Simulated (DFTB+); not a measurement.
**Run report: SnNH₄ClO₂, energy and gradient calculation**

The run: energy and gradient calculation of SnNH₄ClO₂. Method and program: GFN2-xTB, R-SCC, dispersion built in (DFTB+ 25.1).

The geometry comes from this level: GFN2-xTB.

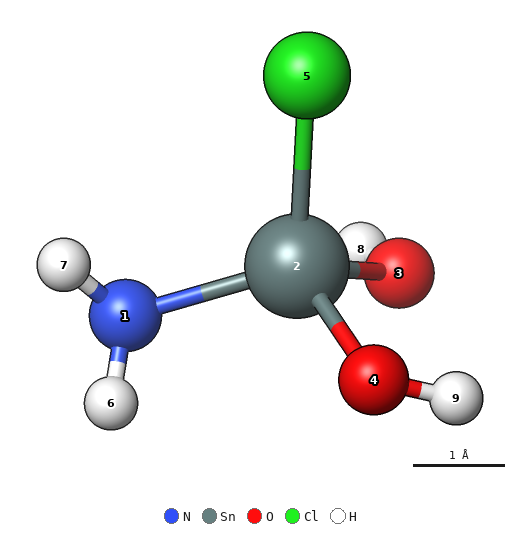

*The input geometry (ball-and-stick view, seen at a tilt; atoms are numbered from 1 in the order of the input). Sticks mark near contacts.*

## Input (dftb_in.hsd)
```
Geometry = GenFormat {
  9 C
  N Sn O Cl H
     1  1     -0.396550      0.314610     -1.634440
     2  2      0.213220      0.177010      0.278780
     3  3      1.039360     -1.540750      0.608520
     4  3     -1.273900      0.195670      1.511470
     5  4      1.692960      1.802400      0.828730
     6  5     -1.393900      0.133900     -1.695990
     7  5     -0.251530      1.248170     -2.004800
     8  5      1.561490     -1.888860     -0.113890
     9  5     -1.191150     -0.442150      2.221610
}

Hamiltonian = xTB {
  Method = "GFN2-xTB"
  Charge = 0
  SCCTolerance = 0.0001
}

Analysis = {
  PrintForces = Yes
}

Options = {
  WriteResultsTag = Yes
}

ParserOptions = {
  ParserVersion = 14
}
```

Hardware: 1 thread of Intel Xeon (Granite Rapids), 32 GiB of memory available, shared host.

Command:
```bash
dftb+ > run.log
```

## Output
```
|  DFTB+ development version (commit: a23bfb2)

Reading input file 'dftb_in.hsd'
Parser version: 14

--------------------------------------------------------------------------------

Processed input in HSD format written to 'dftb_pin.hsd'

Starting initialization...
--------------------------------------------------------------------------------
OpenMP threads:              1
Chosen random seed:          290527735
Current stacksize:           unlimited
Mode:                        Static calculation
Self consistent charges:     Yes
SCC-tolerance:                 0.100000E-03
Max. scc iterations:                    100
Shell resolved Hubbard:      Yes
Spin polarisation:           No
Nr. of up electrons:            16.000000
Nr. of down electrons:          16.000000
Periodic boundaries:         No
Electronic solver:           Relatively robust
Mixer:                       Broyden mixer
Mixing parameter:                  0.200000
Nr. of chrg. vec. in memory:            100
Max. SCC-cycles:                        100
tblite library version:      0.3.0
-> parametrization:          GFN2-xTB
-> repulsion:                Yes
-> dispersion:               Yes
-> halogen bonding:          No
-> electrostatics:           Yes
   -> isotropic:             Yes
   -> anisotropic:           Yes
   -> third-order:           Yes
Electronic temperature:              0.950045E-03 H      0.258520E-01 eV
Initial charges:             Set automatically (system chrg:   0.000E+00)
Included shells:             N:  s, p
                            Sn:  s, p, d
                             O:  s, p
                            Cl:  s, p, d
                             H:  s
Extra options:
                             Mulliken analysis
                             Force calculation
Force type                   original

--------------------------------------------------------------------------------

***  Geometry step: 0

 iSCC Total electronic   Diff electronic      SCC error
    1   -0.19448249E+02    0.00000000E+00    0.11806318E+01
    2   -0.19800319E+02   -0.19448249E+02    0.89688934E+00
    3   -0.19828668E+02   -0.35206981E+00    0.42396383E+00
    4   -0.19834713E+02   -0.28349112E-01    0.19629147E+00
    5   -0.19836645E+02   -0.60451270E-02    0.12714256E+00
    6   -0.19836861E+02   -0.19321168E-02    0.61548512E-01
    7   -0.19837628E+02   -0.21524204E-03    0.47455236E-01
    8   -0.19838979E+02   -0.76680692E-03    0.21272617E-01
    9   -0.19839418E+02   -0.13519951E-02    0.75295264E-02
   10   -0.19839383E+02   -0.43806412E-03    0.48464218E-02
   11   -0.19839407E+02    0.34318846E-04    0.36288147E-02
   12   -0.19839422E+02   -0.23641581E-04    0.12816332E-02
   13   -0.19839441E+02   -0.15116836E-04    0.14633748E-02
   14   -0.19839438E+02   -0.19088242E-04    0.27241102E-03
   15   -0.19839440E+02    0.29611664E-05    0.25664816E-03
   16   -0.19839441E+02   -0.23615027E-05    0.14343036E-03
   17   -0.19839441E+02   -0.59688617E-07    0.11463620E-03
   18   -0.19839440E+02   -0.73883552E-06    0.31458423E-04

Total Energy:                      -19.7643389806 H         -537.8150 eV
Extrapolated to 0K:                -19.7643389806 H         -537.8150 eV
Total Mermin free energy:          -19.7643389806 H         -537.8150 eV
Force related energy:              -19.7643389806 H         -537.8150 eV

--------------------------------------------------------------------------------
--------------------------------------------------------------------------------
SCC                                    +       0.01 ( 84.1%)       0.02 ( 91.3%)
--------------------------------------------------------------------------------
Missing                                +       0.00 ( 15.9%)       0.00 (  8.7%)
Total                                  =       0.02 (100.0%)       0.02 (100.0%)
--------------------------------------------------------------------------------
```

## File detailed.out
```
Fermi distribution function

Calculation with static geometry

********************************************************************************
 iSCC Total electronic   Diff electronic      SCC error
   18   -0.19839440E+02   -0.73883552E-06    0.31458423E-04
********************************************************************************

 Total charge:    -0.00000000

 Atomic gross charges (e)
 Atom           Charge
    1      -0.37390567
    2       0.49057858
    3      -0.48929399
    4      -0.48250823
    5      -0.14862980
    6       0.18814098
    7       0.17875200
    8       0.31463752
    9       0.32222861

Nr. of electrons (up):     32.00000000
Atom populations (up)
 Atom       Population
    1       5.37390567
    2       3.50942142
    3       6.48929399
    4       6.48250823
    5       7.14862980
    6       0.81185902
    7       0.82124800
    8       0.68536248
    9       0.67777139

l-shell populations (up)
 Atom Sh.   l       Population
    1   1   0       1.41183563
    1   2   1       3.96207004
    2   1   0       1.76073822
    2   2   1       1.17930068
    2   3   2       0.56938253
    3   1   0       1.73588205
    3   2   1       4.75341194
    4   1   0       1.73354868
    4   2   1       4.74895955
    5   1   0       1.97437672
    5   2   1       5.17299846
    5   3   2       0.00125462
    6   1   0       0.81185902
    7   1   0       0.82124800
    8   1   0       0.68536248
    9   1   0       0.67777139

Orbital populations (up)
 Atom Sh.   l   m       Population  Label
    1   1   0   0       1.41183563  s
    1   2   1  -1       1.37718579  p_y
    1   2   1   0       1.28727371  p_z
    1   2   1   1       1.29761054  p_x
    2   1   0   0       1.76073822  s
    2   2   1  -1       0.37367227  p_y
    2   2   1   0       0.42862444  p_z
    2   2   1   1       0.37700396  p_x
    2   3   2  -2       0.11979198  d_xy
    2   3   2  -1       0.08126977  d_yz
    2   3   2   0       0.13132822  d_z2
    2   3   2   1       0.15989970  d_xz
    2   3   2   2       0.07709286  d_x2-y2
    3   1   0   0       1.73588205  s
    3   2   1  -1       1.50784712  p_y
    3   2   1   0       1.55998036  p_z
    3   2   1   1       1.68558446  p_x
    4   1   0   0       1.73354868  s
    4   2   1  -1       1.66280127  p_y
    4   2   1   0       1.48484234  p_z
    4   2   1   1       1.60131593  p_x
    5   1   0   0       1.97437672  s
    5   2   1  -1       1.63707738  p_y
    5   2   1   0       1.85956764  p_z
    5   2   1   1       1.67635344  p_x
    5   3   2  -2       0.00017483  d_xy
    5   3   2  -1       0.00015375  d_yz
    5   3   2   0       0.00027964  d_z2
    5   3   2   1      -0.00011371  d_xz
    5   3   2   2       0.00076011  d_x2-y2
    6   1   0   0       0.81185902  s
    7   1   0   0       0.82124800  s
    8   1   0   0       0.68536248  s
    9   1   0   0       0.67777139  s

Fermi level:                        -0.3581194178 H           -9.7449 eV
Band energy:                       -18.4207610780 H         -501.2544 eV
TS:                                  0.0000000000 H            0.0000 eV
Band free energy (E-TS):           -18.4207610780 H         -501.2544 eV
Extrapolated E(0K):                -18.4207610780 H         -501.2544 eV
Input / Output electrons (q):     32.0000000000     32.0000000000

Energy H0:                         -19.8881997199 H         -541.1854 eV
Energy SCC:                          0.0487597792 H            1.3268 eV
Total Electronic energy:           -19.8394399408 H         -539.8586 eV
Repulsive energy:                    0.0809561509 H            2.2029 eV
Total energy:                      -19.7643389806 H         -537.8150 eV
Extrapolated to 0:                 -19.7643389806 H         -537.8150 eV
Total Mermin free energy:          -19.7643389806 H         -537.8150 eV
Force related energy:              -19.7643389806 H         -537.8150 eV

Non-constrained calculation

SCC converged

Total Forces
    1     -0.000051702217      0.000096202612     -0.000074736966
    2     -0.000091648350     -0.000109813800     -0.000044802509
    3     -0.000158443325      0.000038958472      0.000064326975
    4     -0.000021700742      0.000209723857     -0.000244974245
    5      0.000067535591      0.000056685400      0.000023415329
    6      0.000171044284      0.000027752819     -0.000016802542
    7     -0.000105181639     -0.000107043294      0.000092860560
    8      0.000120131947     -0.000031335543     -0.000054878540
    9      0.000069964451     -0.000181130523      0.000255591939

Maximal derivative component:        0.255592E-03 au

Dipole moment:   -0.31346364   -0.21153736   -0.72819593 au
Dipole moment:   -0.79674517   -0.53767439   -1.85088959 Debye
```

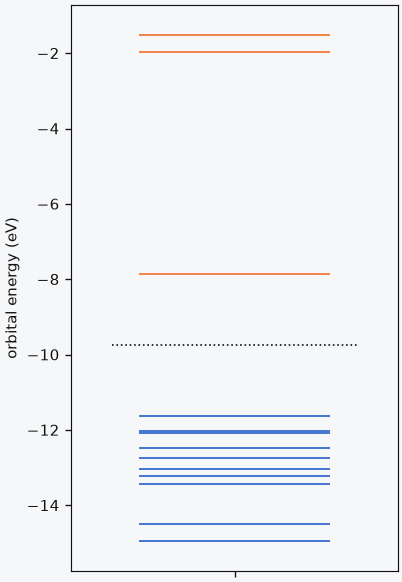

*Orbital energies near the frontier; the dotted line parts filled from empty levels, and levels within 0.02 eV of each other stand side by side.*

Highest filled −11.63 eV, lowest empty −7.86 eV, 3.77 eV apart.

## Summary

- outcome: converged
- Mermin free energy: −19.764339 hartree
- basis functions: 34
- largest force: 0.017 eV/Å
- HOMO: −11.63 eV
- LUMO: −7.86 eV
- dipole moment: 2.09 D
- peak memory: 0.072 GiB

## Notes

Settings noted for this run: scf_conv.

Cost: the DFTB+ run behind this (9 atoms in its input) took 0.06 s (wall time) on one thread of Intel Xeon 6975P-C (Granite Rapids). The machine was shared with other jobs, which can slow a run.
